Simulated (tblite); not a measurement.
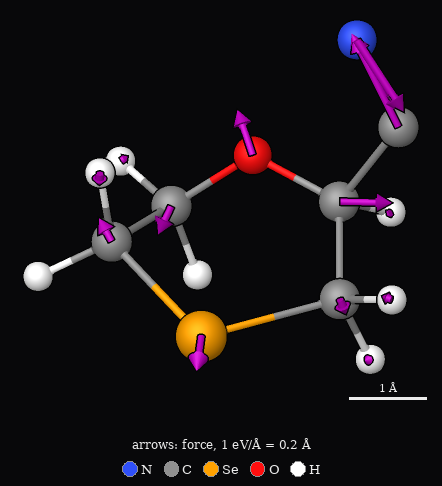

Starting geometry of C5H7NOSe (charge −1, multiplicity 2) with the computed forces as purple arrows. The picture is a ball-and-stick view, seen at a tilt.

Method: GFN2-xTB geometry optimisation, gas phase (tblite). 

Is this structure relaxed? If not, where do the atoms go?

It isn't relaxed: the largest force vector, on a C atom, is 7.00 eV/Å. The final displacements have little in common with the starting forces (cosine between the two patterns 0.23). Over 129 geometry steps the energy falls by 3.377 eV. The largest move after the best rigid fit is that of the N atom, 1.71 Å. By element the largest moves are N 1.71 Å, H 1.42 Å, Se 1.17 Å, C 0.52 Å, O 0.28 Å. Among the contacts that change: C–Se 1.947 → 2.529 Å, C–Se 2.833 → 3.305 Å, C–N 1.304 → 1.155 Å, C–O 1.329 → 1.422 Å. Bond angles that change, for instance: N–C–C 119.3° → 171.2°, O–C–H 116.0° → 104.3°, C–C–O 105.0° → 115.2°. Among other motions, groups turn about C–C by about 70°, C–O by about 20°. Cost: 0.78 s on 1 thread of Arm Neoverse V2, with other jobs on the host.
